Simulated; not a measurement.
**Sc on Al(111): change of the work function**

Aim: the work function of Al(111) at several coverages of Sc (top site), and the dipole that each adsorbate carries.

Program: an electronic-structure code. Level of theory: plane-wave DFT, LDA, built-in PAW. Results are calculated unless marked as measured.

## 1. The starting structure

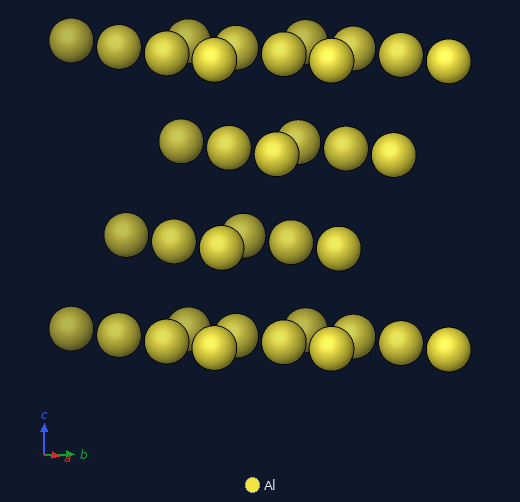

The starting structure, seen from the side, with the c axis up (aluminium yellow). 3×2×1 cells are drawn. Some periodic images of atoms are drawn too.

The cell holds 4 atoms: 4 Al. Its edges and angles: a = 2.864 Å, b = 2.864 Å, c = 25.015 Å, α = 90.0°, β = 90.0°, γ = 60.0°. Vacuum lies along c.

## 2. The clean slab

The bare slab comes first, as the zero from which every change is counted. The two lowest layers are held at bulk places and the upper ones relax. The dipole correction removes the false field that a one-sided slab makes across the periodic vacuum, so each face gets a flat vacuum level of its own.

Input file input.yaml:

```yaml
crystal:
  lattice:
    - [2.8637824638, 0.0, 0.0]
    - [1.4318912319, 2.4801083646, 0.0]
    - [0.0, 0.0, 25.0148057707]
  atoms:
    - { symbol: Al, position: [0.0, 0.0, 0.3597869231] }
    - { symbol: Al, position: [0.3333333333, 0.3333333333, 0.4532623077] }
    - { symbol: Al, position: [0.6666666667, 0.6666666667, 0.5467376923] }
    - { symbol: Al, position: [0.0, 0.0, 0.6402130769] }
kpoints:
  mp_grid: { grid: [12, 12, 1] }
hamiltonian:
  xc: lda
scf:
  occupations: { method: fermi_dirac, width: 0.1 }
  convergence: { dr2_threshold: 1.0e-08 }
efield:
  axis: 3
  dipole_correction: true
  ramp_position: 0.97
  ramp_width: 0.06
relax:
  f_tol: 0.02
  max_steps: 60
  constraints: [{ sites: [0, 1] }]
output:
  write_potential: true
  write_density: true
  volumetric_format: npy
```

On the command line:

```bash
> dft run input.yaml --threads 4 --pin off --max-ram 6144MiB --backend cpu --events-out ev --progress --plain --runs-dir out
```

Numbers of over 12 decimals in the logs are rounded to 6 here.

What it wrote:

```text
Engine: dft, aarch64-unknown-linux-gnu
Pseudopotentials: kind: paw
Pseudopotential: Al, paw, valence charge 3, recommended cutoff 420 eV (normal), Al.paw
Functional definition: SPW92
  exchange = slater_x
  correlation = pw_c
Crystal: 4 atoms, lattice volume = 177.667 Å³
Basis set: ecut = 420 eV, 3467 PW (Γ)
Bands: 10, of which v1, the nominal top of the filled ones, is band 6 counted from 1 (5 counted from 0)
Symmetry: 6 space group operations
k-points: 19 of 144 (time reversal used)
Non-local potential: Al, projectors of the file, l = 0: 2, l = 1: 2, l = 2: 1
PAW form: soft (Blöchl's): semilocal exchange-correlation on the pseudo side does not see the compensation charge
PAW frozen core: Al, regenerated for the run's functional, and the local potential with it (the file was generated under x = pbe(κ = 0.804, μ = 0.219515), c = pbe(β = 0.066725))
PAW one-centre angular grid: Al, 110 points (default); XC on 64 Gauss nodes
Initial density: superposition of atomic densities (neutral atoms: chi_scale 0, normalization atom), corrected by the library's trained network
Initial wavefunctions: pseudopotential atomic-orbital guess
Functional: x = slater, c = lda
SCF iter   1: F=—  HF=-2050.607389 eV  |F-HF|=—  |Δ(HF+E_count)|=         —  Δρ=2.49e-3  dr2=6.89e-2  ethr=1.77e-3  p=-0.000 e·Å  D=-1.79e-14 V/Å  ΔV_dip=0.00 eV  dr2_dipole=1.80e-6  V_vac-E_F(+/−)=4.16/4.16 eV  ⟨swp⟩=8.5  Hψ=1749  notcnv=0
efield: sawtooth ramp at fractional position 0.9700 (set: `efield.ramp_position`, or a place that a band, a saddle search or an elastic batch's reference lends), width 0.0600; the density the first Hamiltonian is built on has a dipole p = -0.000 e·Å; the dipole correction subtracts the counter field D = -1.79e-14 V/Å, which shifts the + side's vacuum level by +0.00 eV against the − side's; the planar-averaged density in the ramp window peaks in size at 6.8e-6 e/Å³
preconditioner: auto → LDOS  [metal: Δε(μ)=0.060 eV  Ē_g=6.469 eV  σ=0.100 eV  W_gap=0.15  n_scr=12 (ndim 8)  ℏωp=9.7 eV  f_vac=0.517  D(μ)=1.95/eV (n_scr^D=10)  β→1.0]
SCF iter   2: F=—  HF=-2050.600385 eV  |F-HF|=—  |Δ(HF+E_count)|=   7.00e-3  Δρ=5.62e-4  dr2=7.73e-4  ethr=5.74e-4  p=-0.000 e·Å  D=-2.31e-5 V/Å  ΔV_dip=0.00 eV  dr2_dipole=1.42e-6  V_vac-E_F(+/−)=4.23/4.22 eV  ⟨swp⟩=1.4  Hψ=364  notcnv=0
SCF iter   3: F=—  HF=-2050.600698 eV  |F-HF|=—  |Δ(HF+E_count)|=   3.14e-4  Δρ=1.75e-4  dr2=2.40e-4  ethr=6.45e-6  p=-0.000 e·Å  D=-9.17e-6 V/Å  ΔV_dip=0.00 eV  dr2_dipole=4.43e-11  V_vac-E_F(+/−)=4.22/4.22 eV  ⟨swp⟩=2.3  Hψ=351  notcnv=0
SCF iter   4: F=—  HF=-2050.600684 eV  |F-HF|=—  |Δ(HF+E_count)|=   1.39e-5  Δρ=4.01e-5  dr2=1.09e-5  ethr=2.00e-6  p=-0.000 e·Å  D=-3.62e-6 V/Å  ΔV_dip=0.00 eV  dr2_dipole=1.95e-9  V_vac-E_F(+/−)=4.22/4.22 eV  ⟨swp⟩=2.4  Hψ=307  notcnv=0
SCF iter   5: F=—  HF=-2050.600684 eV  |F-HF|=—  |Δ(HF+E_count)|=   3.15e-7  Δρ=1.22e-5  dr2=4.23e-7  ethr=9.06e-8  p=-0.000 e·Å  D=-1.57e-6 V/Å  ΔV_dip=0.00 eV  dr2_dipole=2.82e-11  V_vac-E_F(+/−)=4.22/4.22 eV  ⟨swp⟩=2.4  Hψ=305  notcnv=0
SCF iter   6: F=—  HF=-2050.600684 eV  |F-HF|=—  |Δ(HF+E_count)|=   3.86e-7  Δρ=2.59e-6  dr2=3.20e-8  ethr=3.52e-9  p=-0.000 e·Å  D=-7.08e-7 V/Å  ΔV_dip=0.00 eV  dr2_dipole=4.45e-12  V_vac-E_F(+/−)=4.22/4.22 eV  ⟨swp⟩=2.7  Hψ=326  notcnv=0
SCF iter   7: F=-2050.600684 eV  HF=-2050.600684 eV  |F-HF|=1.90e-10  |Δ(HF+E_count)|=   2.38e-8  Δρ=4.55e-7  dr2=1.01e-9  ethr=8.33e-11  p=-0.000 e·Å  D=-9.54e-8 V/Å  ΔV_dip=0.00 eV  dr2_dipole=8.59e-13  V_vac-E_F(+/−)=4.22/4.22 eV  ⟨swp⟩=9.1  Hψ=1256  notcnv=0
SCF 1 converged in 7 iterations: F = -2050.600684 eV  dr2 = 1.01e-9
  greatest PAW one-centre occupation: 0.474 electrons in one spin orbital (limit 2), on the Al atom at site 3 (counted from 0), in its partial waves of l = 0
relax step   1: F+E_penalty+E_count = -2050.60068363 eV  Δ(F+E_penalty+E_count) = +0.000e0 eV  max|allowed force component| = 1.360e-1 eV/Å  Δτ_max = 0.0000 Å  (7 SCF iters, accepted)
Initial density: handed on by an earlier stage of this run
Initial wavefunctions: those handed on with the density
iter 1 solved again at ethr=1.70e-3 eV; its pass at ethr=3.10e-3 eV (dr2=2.04e-1 eV) is discarded
SCF iter   1: F=—  HF=-2050.642803 eV  |F-HF|=—  |Δ(HF+E_count)|=         —  Δρ=3.40e-3  dr2=2.07e-1  ethr=1.70e-3  p=-0.000 e·Å  D=-9.72e-8 V/Å  ΔV_dip=0.00 eV  dr2_dipole=1.24e-2  V_vac-E_F(+/−)=4.24/4.24 eV  ⟨swp⟩=1.0  Hψ=1496  notcnv=0
efield: sawtooth ramp at fractional position 0.9700 (set: `efield.ramp_position`, or a place that a band, a saddle search or an elastic batch's reference lends), width 0.0600; the density the first Hamiltonian is built on has a dipole p = -0.000 e·Å; the dipole correction subtracts the counter field D = -9.72e-8 V/Å, which shifts the + side's vacuum level by +0.00 eV against the − side's; the planar-averaged density in the ramp window peaks in size at 1.5e-7 e/Å³
preconditioner: auto → LDOS  [metal: Δε(μ)=0.112 eV  Ē_g=6.565 eV  σ=0.100 eV  W_gap=0.26  n_scr=12 (ndim 8)  ℏωp=9.7 eV  f_vac=0.528  D(μ)=1.78/eV (n_scr^D=10)  β→1.0]
SCF iter   2: F=—  HF=-2050.622200 eV  |F-HF|=—  |Δ(HF+E_count)|=   2.06e-2  Δρ=1.02e-3  dr2=8.23e-3  ethr=1.70e-3  p=0.001 e·Å  D=6.92e-4 V/Å  ΔV_dip=-0.02 eV  dr2_dipole=1.74e-3  V_vac-E_F(+/−)=4.15/4.16 eV  ⟨swp⟩=1.9  Hψ=243  notcnv=0
SCF iter   3: F=—  HF=-2050.622314 eV  |F-HF|=—  |Δ(HF+E_count)|=   1.15e-4  Δρ=3.41e-4  dr2=1.12e-3  ethr=6.86e-5  p=-0.000 e·Å  D=-4.28e-4 V/Å  ΔV_dip=0.01 eV  dr2_dipole=7.15e-5  V_vac-E_F(+/−)=4.15/4.14 eV  ⟨swp⟩=2.6  Hψ=305  notcnv=0
SCF iter   4: F=—  HF=-2050.622243 eV  |F-HF|=—  |Δ(HF+E_count)|=   7.09e-5  Δρ=6.69e-5  dr2=2.48e-5  ethr=9.36e-6  p=-0.000 e·Å  D=-3.86e-4 V/Å  ΔV_dip=0.01 eV  dr2_dipole=1.11e-6  V_vac-E_F(+/−)=4.15/4.14 eV  ⟨swp⟩=2.5  Hψ=321  notcnv=0
SCF iter   5: F=—  HF=-2050.622240 eV  |F-HF|=—  |Δ(HF+E_count)|=   2.98e-6  Δρ=2.17e-5  dr2=1.42e-6  ethr=2.07e-7  p=-0.001 e·Å  D=-5.97e-4 V/Å  ΔV_dip=0.01 eV  dr2_dipole=2.55e-7  V_vac-E_F(+/−)=4.15/4.14 eV  ⟨swp⟩=2.4  Hψ=326  notcnv=0
SCF iter   6: F=—  HF=-2050.622241 eV  |F-HF|=—  |Δ(HF+E_count)|=   2.82e-7  Δρ=5.39e-6  dr2=2.37e-7  ethr=1.18e-8  p=-0.001 e·Å  D=-7.17e-4 V/Å  ΔV_dip=0.02 eV  dr2_dipole=2.13e-8  V_vac-E_F(+/−)=4.15/4.13 eV  ⟨swp⟩=2.4  Hψ=314  notcnv=0
SCF iter   7: F=—  HF=-2050.622241 eV  |F-HF|=—  |Δ(HF+E_count)|=   2.44e-8  Δρ=1.24e-6  dr2=1.32e-8  ethr=1.97e-9  p=-0.001 e·Å  D=-7.46e-4 V/Å  ΔV_dip=0.02 eV  dr2_dipole=2.09e-10  V_vac-E_F(+/−)=4.15/4.13 eV  ⟨swp⟩=2.1  Hψ=260  notcnv=0
SCF iter   8: F=-2050.622241 eV  HF=-2050.622241 eV  |F-HF|=1.83e-10  |Δ(HF+E_count)|=   3.49e-9  Δρ=2.80e-7  dr2=5.08e-10  ethr=8.33e-11  p=-0.001 e·Å  D=-7.59e-4 V/Å  ΔV_dip=0.02 eV  dr2_dipole=1.63e-10  V_vac-E_F(+/−)=4.15/4.13 eV  ⟨swp⟩=9.0  Hψ=1227  notcnv=0
SCF 2 converged in 8 iterations: F = -2050.622241 eV  dr2 = 5.08e-10
  greatest PAW one-centre occupation: 0.474 electrons in one spin orbital (limit 2), on the Al atom at site 0 (counted from 0), in its partial waves of l = 0
relax step   2: F+E_penalty+E_count = -2050.62224072 eV  Δ(F+E_penalty+E_count) = -2.156e-2 eV  max|allowed force component| = 5.793e-2 eV/Å  Δτ_max = 0.1919 Å  (8 SCF iters, accepted)
SCF iter   1: F=—  HF=-2050.622820 eV  |F-HF|=—  |Δ(HF+E_count)|=         —  Δρ=3.46e-4  dr2=2.71e-3  ethr=1.15e-4  p=-0.001 e·Å  D=-7.59e-4 V/Å  ΔV_dip=0.02 eV  dr2_dipole=4.02e-4  V_vac-E_F(+/−)=4.15/4.13 eV  ⟨swp⟩=2.1  Hψ=678  notcnv=0
efield: sawtooth ramp at fractional position 0.9700 (set: `efield.ramp_position`, or a place that a band, a saddle search or an elastic batch's reference lends), width 0.0600; the density the first Hamiltonian is built on has a dipole p = -0.001 e·Å; the dipole correction subtracts the counter field D = -7.59e-4 V/Å, which shifts the + side's vacuum level by +0.02 eV against the − side's; the planar-averaged density in the ramp window peaks in size at 2.0e-7 e/Å³
preconditioner: auto → LDOS  [metal: Δε(μ)=0.068 eV  Ē_g=6.514 eV  σ=0.100 eV  W_gap=0.17  n_scr=12 (ndim 8)  ℏωp=9.7 eV  f_vac=0.523  D(μ)=1.86/eV (n_scr^D=10)  β→1.0]
SCF iter   2: F=—  HF=-2050.622600 eV  |F-HF|=—  |Δ(HF+E_count)|=   2.20e-4  Δρ=1.52e-4  dr2=1.25e-4  ethr=2.26e-5  p=-0.001 e·Å  D=-7.75e-4 V/Å  ΔV_dip=0.02 eV  dr2_dipole=8.08e-6  V_vac-E_F(+/−)=4.16/4.14 eV  ⟨swp⟩=1.3  Hψ=349  notcnv=0
SCF iter   3: F=—  HF=-2050.622580 eV  |F-HF|=—  |Δ(HF+E_count)|=   1.99e-5  Δρ=6.20e-5  dr2=3.43e-5  ethr=1.05e-6  p=-0.001 e·Å  D=-8.21e-4 V/Å  ΔV_dip=0.02 eV  dr2_dipole=1.60e-6  V_vac-E_F(+/−)=4.16/4.14 eV  ⟨swp⟩=3.1  Hψ=400  notcnv=0
SCF iter   4: F=—  HF=-2050.622579 eV  |F-HF|=—  |Δ(HF+E_count)|=   1.66e-6  Δρ=2.64e-5  dr2=7.04e-6  ethr=2.86e-7  p=-0.001 e·Å  D=-8.17e-4 V/Å  ΔV_dip=0.02 eV  dr2_dipole=1.98e-7  V_vac-E_F(+/−)=4.16/4.14 eV  ⟨swp⟩=1.3  Hψ=215  notcnv=0
SCF iter   5: F=—  HF=-2050.622580 eV  |F-HF|=—  |Δ(HF+E_count)|=   1.52e-6  Δρ=4.08e-6  dr2=1.84e-7  ethr=5.87e-8  p=-0.001 e·Å  D=-8.11e-4 V/Å  ΔV_dip=0.02 eV  dr2_dipole=6.70e-9  V_vac-E_F(+/−)=4.16/4.14 eV  ⟨swp⟩=2.2  Hψ=262  notcnv=0
SCF iter   6: F=-2050.622580 eV  HF=-2050.622580 eV  |F-HF|=2.04e-10  |Δ(HF+E_count)|=   1.04e-7  Δρ=6.02e-7  dr2=3.21e-9  ethr=8.33e-11  p=-0.001 e·Å  D=-8.09e-4 V/Å  ΔV_dip=0.02 eV  dr2_dipole=9.74e-11  V_vac-E_F(+/−)=4.16/4.14 eV  ⟨swp⟩=8.3  Hψ=1447  notcnv=0
SCF 3 converged in 6 iterations: F = -2050.622580 eV  dr2 = 3.21e-9
relax step   3: F+E_penalty+E_count = -2050.62258030 eV  Δ(F+E_penalty+E_count) = -3.396e-4 eV  max|allowed force component| = 1.116e-2 eV/Å  Δτ_max = 0.0157 Å  (6 SCF iters, accepted)
NSCF: frozen V_eff on 19 k-points
the band table was solved once a step of the walk had ended and its energy, with any forces and stress, was formed, with the checks that follow a solve (1955 applications of the Hamiltonian). They found nothing against the state; the energy, forces and stress were not computed again (output.eigenvalues in the input reference)
WARN: The output density's exchange-correlation potential varies sharply where the density is thin. Do not read a vacuum level from v_tot or v_xc, or from such a field of the output density. On a cell that repeats whose density bears no net charge and no dipole along the vacuum's axis use v_es (v_loc + v_h of the components); under efield.dipole_correction with no amplitude use v_es + v_field, which holds any externa [...]
SCF converged after 6 iterations
Free energy (F): -2050.622580 eV
Harris-Foulkes:  -2050.622580 eV  (|F-HF|=2.04e-10)
Internal energy: -2050.561707 eV  (E = F + TS)
E sigma→0 (E₀):  -2050.592144 eV
Entropy (-TS):   -0.060873 eV (-15.218 meV/atom)
Fermi energy:    0.321404 eV
Dipole field:    D = -0.000823 V/Å  (p = -0.000809 e·Å, saw-weighted, corrected)
Work function:   Φ+ = 4.1580 eV   Φ− = 4.1374 eV
Levels:          The Fermi level and band energies are counted from a zero that moves with the ramp; work functions are not
--- Per-component energies (eV) ---
  E_band       = -46.773113
  E_kinetic    = 88.693634
  E_local      = -3080.249430  (includes V_loc(G=0)·N_el)
  E_nonlocal   = 44.365160
  E_hartree    = 1515.505644
  E_xc         = -155.453281
  E_vxc        = -114.715961  (∫ρ·V_xc dr)
  E_paw        = -1772.919236  (= ΣΔE_a)
  E_vpaw       = -15.878791  (= ΣTr[D̂ρ^β])
  E_aug_tail   = -0.000016  (compensation charges beyond the density's cutoff)
  E_efield     = 0.000000  (sawtooth field / dipole correction)
  E_vefield    = -0.000728  (∫n·V_field dr)
  E_ewald      = 1309.272953
  E_core_change = 0.222866  (= ΣΔE_core)
  E_smearing   = -0.060873  (= −TS)
  E_closure    = -0.000000  (closes the sum)
  Σ components = -2050.622580   (vs F -2050.622580, Δ=0.00e0)
--- Forces (eV/Å), atoms counted from 1 ---
  atom   1  Al     0.00000000     0.00000000     0.17167577
  atom   2  Al    -0.00000000     0.00000000    -0.16659097
  atom   3  Al     0.00000000     0.00000000    -0.01115562
  atom   4  Al     0.00000000    -0.00000000     0.00593367
  max |Σ_I F_I| component: 1.37e-4 eV/Å
--- Band table (eV; the first three rows and the last of 19) ---
  k-point 0: bands = ["-10.5915", "-9.4205", "-7.7942", "-5.4241", "-2.9770", "0.0008", "2.4988", "3.9653", "4.4342", "5.4229"]
  k-point 1: bands = ["-10.4252", "-9.2552", "-7.6302", "-5.2604", "-2.8216", "0.1559", "2.6538", "4.1272", "4.6004", "5.5822"]
  k-point 2: bands = ["-9.9278", "-8.7606", "-7.1397", "-4.7712", "-2.3558", "0.6140", "3.0948", "4.5709", "5.0588", "5.3832"]
  k-point 18: bands = ["-2.8820", "-2.8253", "-2.8228", "-1.8311", "-1.7776", "-1.7075", "-0.3506", "-0.3472", "0.5869", "2.1916"]
--- Relaxed structure (3 steps of the walk, 3 accepted, 0 SCFs on fresh bases) ---
  F+E_penalty+E_count = -2050.62258030 eV   max|allowed force component| = 1.116e-2 eV/Å
  atoms:
    - { symbol: Al, position: [0.0, 0.0, 0.3597869231] }
    - { symbol: Al, position: [0.333333, 0.333333, 0.453262] }
    - { symbol: Al, position: [0.666667, 0.666667, 0.542200] }
    - { symbol: Al, position: [0, 0, 0.632965] }
```

It took 2.3 s on 4 threads of Arm Neoverse V2, shared host; peak memory 0.36 GiB.

The steps of the relaxation:

```
step  energy less that of the first step (eV)  largest force component (eV/Å)
   1                                   0.0000                          0.1360
   2                                  -0.0216                          0.0579
   3                                  -0.0219                          0.0112
```

The run keeps the 6 symmetry operations that it works with, so distortions that break them were not tested.

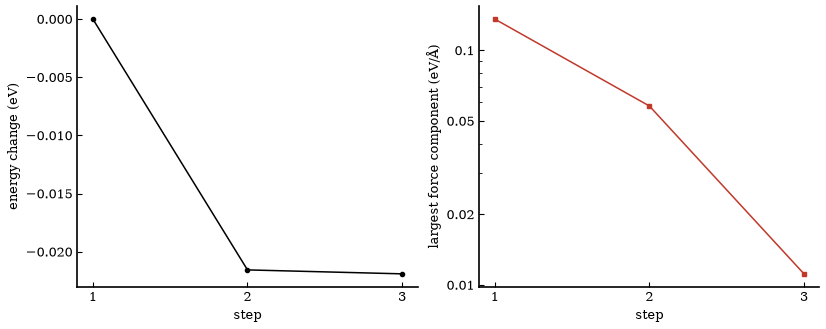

Energy and largest force along the relaxation.

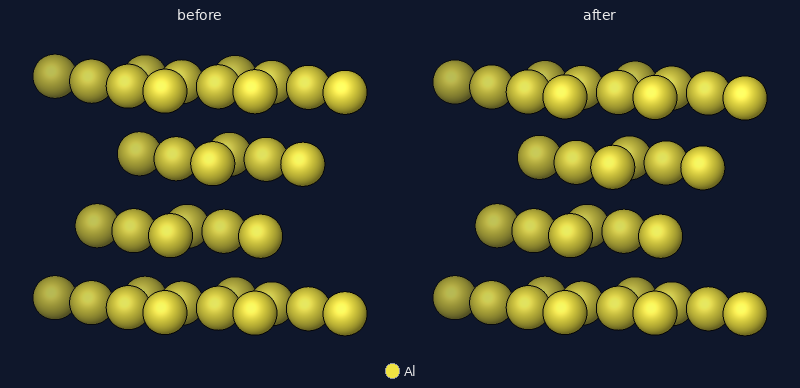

The structure before and after the relaxation, drawn at the same scale.

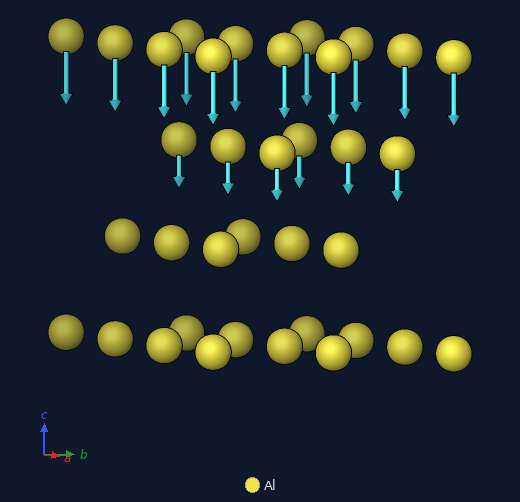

Displacements in the relaxation, exaggerated; the longest in the cell stands for 0.18 Å. 3×2×1 cells are drawn. Some periodic images of atoms are drawn too.

The atoms that moved most (Å):

| atom | dx | dy | dz | length |
| --- | --- | --- | --- | --- |
| Al4 | 0.000 | 0.000 | -0.181 | 0.181 |
| Al3 | 0.000 | 0.000 | -0.114 | 0.114 |

Final coordinates:

```cif
data_structure
_symmetry_space_group_name_H-M 'P 1'
_symmetry_Int_Tables_number 1
_cell_length_a 2.8638
_cell_length_b 2.8638
_cell_length_c 25.0148
_cell_angle_alpha 90.000
_cell_angle_beta 90.000
_cell_angle_gamma 60.000
_cell_volume 177.67
loop_
_atom_site_label
_atom_site_type_symbol
_atom_site_fract_x
_atom_site_fract_y
_atom_site_fract_z
_atom_site_occupancy
Al1 Al 0.00000 0.00000 0.35979 1
Al2 Al 0.33333 0.33333 0.45326 1
Al3 Al 0.66667 0.66667 0.54220 1
Al4 Al 0.00000 0.00000 0.63296 1
```

Numbers from this step:

| Quantity | Value |
| --- | --- |
| energy at zero smearing | -2050.5921 eV |
| work function, upper face | 4.158 eV |
| work function, lower face | 4.137 eV |
| dipole along the normal | -8.09e-4 e·Å |
| step between the vacuum levels | 0.02060 eV |

Running mean over 2.338 Å of the planar mean; the ramp of the sawtooth is left out. The electron's electrostatic potential energy less the Fermi level by z:

```
z (Å)  electron's electrostatic potential energy less the Fermi level (eV)
    4                                                                 4.14
    5                                                                 4.13
    6                                                                 4.04
    7                                                                 3.03
    8                                                                -1.31
    9                                                                -4.37
   10                                                                -4.53
   11                                                                -4.57
   12                                                                -4.96
   13                                                                -4.93
   14                                                                -4.75
   15                                                                -4.80
   16                                                                -4.22
   17                                                               -0.500
   18                                                                 3.41
   19                                                                 4.09
   20                                                                 4.15
   21                                                                 4.16
```

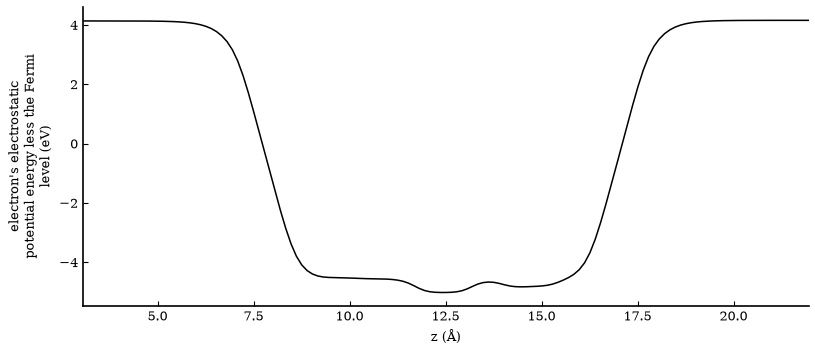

Electron's electrostatic potential energy less the Fermi level against z.

The relaxation took 3 steps and lowered the energy by 0.022 eV; the largest force on the free atoms ends at 0.011 eV/Å.

The work function of the upper face is 4.16 eV.

(Continued in part 2 of 6.)

[Logs are printed without paths, hosts, clocks, repeated set-up lines and the standing remarks that a program may print on its own settings, such as how far it seeks lower states.]

[Hosts, paths, dates, database ids (printed as entryN), source tags and the programs' standing remarks are cut or masked in the printed files.]

[Maps of the electrostatic potential energy from the program leave out the sawtooth potential of an applied field or a dipole correction, so their vacuum need not be flat; planar profiles and work functions include it.]
